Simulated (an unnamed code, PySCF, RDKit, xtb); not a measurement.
**C3H11FGaN: ranking a sample of isomers**

A sample of isomers of C3H11FGaN is drawn. Aim: find which of them has the lowest free energy at 298.15 K, then its properties. The sample is small against all isomers, and the most stable one of this formula need not be in it.

Plan: many cheap relaxations first (GFN2-xTB), then density-functional screening, relaxation at r2SCAN-D4/def2-SVP, vibrations (at GFN2-xTB) and a final energy. The numbers are computed, not measured.

**1. Drawing up candidates**

Isomers were taken from a list of plausible structures; this is a sample, not all of them. That gives 6 candidates.

| label | SMILES | spin |
| --- | --- | --- |
| c024 | [NH3+][GaH2-][CH2]CCF | singlet |
| c233 | C[N+](C)(C)[GaH2-][F] | singlet |
| c350 | CC[C@H](F)[GaH2-][NH3+] | singlet |
| c391 | C[C](C)(F)[GaH2-][NH3+] | singlet |
| c673 | CC[CH2][Ga@H-]([NH3+])[F] | singlet |
| c729 | C[CH](C)[Ga@H-]([NH3+])[F] | singlet |

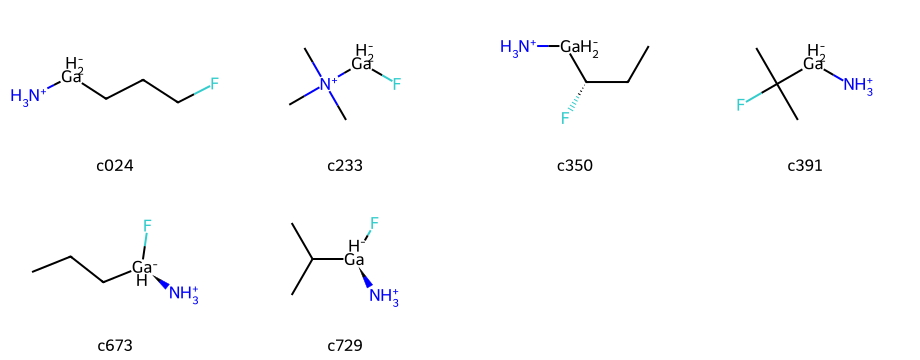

Structural formulas of the candidates.

Candidates are built by distance geometry, with a force field where one applies, in up to four conformers (letters a to d).

**2. Search with GFN2-xTB**

All 17 starts are relaxed the same way. One of them, c391a (taken from a list of plausible isomers, embedded by distance geometry and UFF), in full:

Contents of start.xyz:

```xyz
17
c391a
C      0.603921     0.110634    -1.826882
C     -0.276013    -0.442605    -0.750024
C      0.275696    -0.126302     0.621216
F     -1.549465     0.108528    -0.862475
Ga    -0.487990    -2.470741    -0.942722
N      1.217013    -3.274164    -1.013805
H      0.668685     1.134015    -1.843828
H      0.174885    -0.237892    -2.877370
H      1.636381    -0.375216    -1.806599
H      0.347513     0.984116     0.686056
H      1.275310    -0.564586     0.751822
H     -0.359317    -0.442996     1.450048
H     -1.212129    -3.079217     0.404437
H     -1.351227    -2.841222    -2.224077
H      1.673556    -3.087099    -2.002981
H      1.117645    -4.342082    -0.871707
H      1.926133    -2.873111    -0.326918
```

Started as:

```sh
xtb start.xyz --gfn 2 --opt
```

Standard output (excerpt; [...] marks lines left out):

```text
* xtb version 6.7.1
[...]
          :  # basis functions                  41          :
[...]
          :  # electrons                        38          :
[...]
          :  Hamiltonian                  GFN2-xTB          :
[...]
          :  net charge                          0          :
          :  unpaired electrons                  0          :
[...]
   *** convergence criteria satisfied after 13 iterations ***
[...]
   *** GEOMETRY OPTIMIZATION CONVERGED AFTER 26 ITERATIONS ***
[...]
   *** convergence criteria satisfied after 3 iterations ***
[...]
         ::                     SUMMARY                     ::
         :::::::::::::::::::::::::::::::::::::::::::::::::::::
         :: total energy             -20.873548108552 Eh    ::
         :: gradient norm              0.000288182418 Eh/a0 ::
         :: HOMO-LUMO gap              7.020299899283 eV    ::
         ::.................................................::
         :: SCC energy               -21.075345737100 Eh    ::
         :: -> isotropic ES            0.039664189463 Eh    ::
         :: -> anisotropic ES          0.004473054263 Eh    ::
         :: -> anisotropic XC          0.008251655172 Eh    ::
         :: -> dispersion             -0.009837405077 Eh    ::
         :: repulsion energy           0.201797628548 Eh    ::
         :: add. restraining           0.000000000000 Eh    ::
         :: total charge               0.000000000000 e     ::
         :::::::::::::::::::::::::::::::::::::::::::::::::::::
[...]
        19        2.0000           -0.3648429              -9.9279 (HOMO)
        20                         -0.1068516              -2.9076 (LUMO)
[...]
          | TOTAL ENERGY              -20.873548108552 Eh   |
          | GRADIENT NORM               0.000288182418 Eh/α |
          | HOMO-LUMO GAP               7.020299899283 eV   |
           -------------------------------------------------
[...]
```

Hardware: 4 threads of Arm Neoverse V2, shared host.

**3. What the search left**

17 of the 17 relaxations converged. 17 distinct structures remain:

| label | start | SMILES after | spin | energy (kcal/mol) |
| --- | --- | --- | --- | --- |
| c233a | drawn | C[N+](C)(C)[GaH2-][F] | singlet | 0.0 |
| c673d | drawn | CC[CH2][Ga@H-]([NH3+])[F] | singlet | 17.1 |
| c673c | drawn | CC[CH2][Ga@H-]([NH3+])[F] | singlet | 17.9 |
| c673a | drawn | CC[CH2][Ga@H-]([NH3+])[F] | singlet | 18.7 |
| c673b | drawn | CC[CH2][Ga@H-]([NH3+])[F] | singlet | 19.0 |
| c729a | drawn | C[CH](C)[Ga@H-]([NH3+])[F] | singlet | 20.5 |
| c729b | drawn | C[CH](C)[Ga@H-]([NH3+])[F] | singlet | 20.5 |
| c391a | drawn | [CH3][C]1([CH3])[F][GaH2]1[NH3] ‡ | singlet | 63.2 |
| c391b | drawn | C[C](C)(F)[GaH2-][NH3+] | singlet | 63.7 |
| c024d | drawn | [NH3+][GaH2-][CH2]CCF | singlet | 64.0 |
| c024b | drawn | [NH3+][GaH2-][CH2]CCF | singlet | 64.1 |
| c350d | drawn | [CH3][CH2][CH]1[F][GaH2]1[NH3] ‡ | singlet | 65.6 |
| c350b | drawn | CC[C@H](F)[GaH2-][NH3+] | singlet | 66.4 |
| c350a | drawn | CC[C@H](F)[GaH2-][NH3+] | singlet | 66.5 |
| c350c | drawn | CC[C@H](F)[GaH2-][NH3+] | singlet | 66.8 |
| c024c | drawn | [NH3+][GaH2-][CH2]CCF | singlet | 73.3 |
| c024a | drawn | [NH3+][GaH2-][CH2]CCF | singlet | 74.4 |

‡ marks the bonded skeleton alone, with all bonds drawn single: no Lewis structure was assigned that passes a check against the bond lengths.

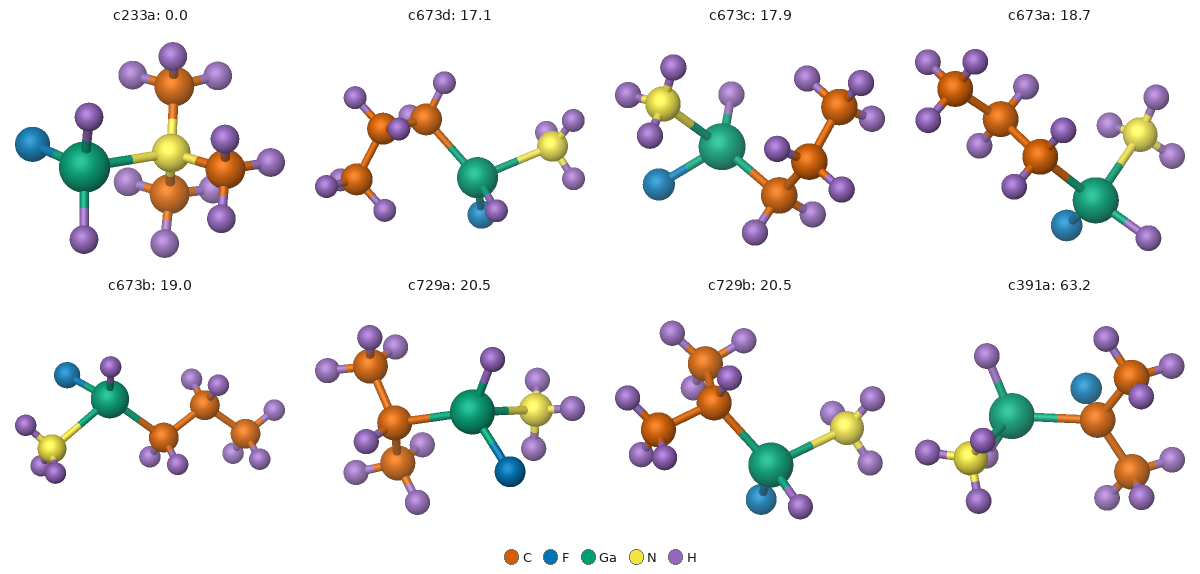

The 8 lowest minima that did not fall apart, with their GFN2-xTB energies in kcal/mol.

**4. Second filter: single points**

A choice of the minima (the low ones first, few conformers of a pattern, up to a cap) and the lowest that fell apart get a single point at r2SCAN-D4/def2-SVP on the tight-binding geometry, and one at HF/STO-3G for comparison. The lowest singlets are also tried as triplets at the same geometry (label ending in t). Within 30 kcal/mol but not screened, among others: c673a, c673b. The first, c233a:

Contents of input.yaml:

```yaml
crystal:
  periodic: [false, false, false]
  atoms:
    - {symbol: C, position_ang: [1.173062, -0.395777, -1.740935]}
    - {symbol: C, position_ang: [-0.336614, -0.280685, 0.109236]}
    - {symbol: C, position_ang: [-0.765268, -1.793404, -1.696349]}
    - {symbol: F, position_ang: [-0.004662, -3.355164, 1.010615]}
    - {symbol: Ga, position_ang: [1.356939, -2.686958, 0.136606]}
    - {symbol: N, position_ang: [0.265480, -1.153118, -0.890227]}
    - {symbol: H, position_ang: [0.647164, 0.398255, -2.283315]}
    - {symbol: H, position_ang: [1.641875, -1.072260, -2.457542]}
    - {symbol: H, position_ang: [1.957644, 0.047159, -1.125026]}
    - {symbol: H, position_ang: [-0.909612, 0.529842, -0.354184]}
    - {symbol: H, position_ang: [0.452562, 0.143713, 0.733262]}
    - {symbol: H, position_ang: [-0.993022, -0.874136, 0.747005]}
    - {symbol: H, position_ang: [-0.290990, -2.481461, -2.399350]}
    - {symbol: H, position_ang: [-1.359200, -1.058850, -2.250867]}
    - {symbol: H, position_ang: [-1.418056, -2.371894, -1.041511]}
    - {symbol: H, position_ang: [1.838649, -3.601548, -1.006624]}
    - {symbol: H, position_ang: [2.311428, -1.889338, 1.047267]}
basis:
  gaussian: {orbitals: def2-SVP}
hamiltonian: {xc: {name: r2SCAN}, dispersion: d4}
scf: {lower_state_search: "off"}
```

Started as:

```sh
dft run input.yaml --threads 4 --pin off --max-ram 7830MiB --events-out events.jsonl --progress --plain --runs-dir runs
```

Standard output (excerpt; [...] marks lines left out):

```text
Warning: RAYON_NUM_THREADS=4 ignored (pool sized by the plan → 4); use --threads N
Functional definition: r2SCAN
  name "r2SCAN"
[...]
1787 factors; their error is unknown
[...]
mean field -59860.14158787 eV, -2199.8196286930 hartree, gradient 7.5e-6 eV, S^2 0.000000; 0 other end points of the search recorded, 0 dependent functions left out
reference -59860.14160119 eV, -2199.8196291823 hartree; 38, 38 occupied and 119, 119 virtual orbitals, 1787 factors
Total energy: -59860.24947358 eV, -2199.8235934196 hartree
Checks for a lower state left out: stability, starts, cluster_reference, orbital_swaps, neighbouring_geometries, increment
```

Run time: 1.8 s. Hardware: 4 threads of Arm Neoverse V2, shared host; peak memory 0.23 GiB.

Relative energies in kcal/mol, each column from its lowest structure that stays in one piece:

| label | SMILES | spin | GFN2-xTB | HF/STO-3G | r2SCAN-D4/def2-SVP |
| --- | --- | --- | --- | --- | --- |
| c673d | CC[CH2][Ga@H-]([NH3+])[F] | singlet | 17.1 | 0.4 | 0.0 |
| c673c | CC[CH2][Ga@H-]([NH3+])[F] | singlet | 17.9 | 0.0 | 0.3 |
| c729a | C[CH](C)[Ga@H-]([NH3+])[F] | singlet | 20.5 | 4.1 | 1.8 |
| c729b | C[CH](C)[Ga@H-]([NH3+])[F] | singlet | 20.5 | 4.1 | 1.9 |
| c233a | C[N+](C)(C)[GaH2-][F] | singlet | 0.0 | 0.3 | 15.0 |
| c729at | C[CH](C)[Ga@H-]([NH3+])[F] | triplet | – | – | 134.3 |
| c673dt | CC[CH2][Ga@H-]([NH3+])[F] | triplet | – | – | 142.5 |

Measured from c673d, GFN2-xTB misplaces c233a by 32 kcal/mol against r2SCAN-D4/def2-SVP, so minima dropped on its energies alone could hide the lowest isomer.

[end of part 1 of 4]
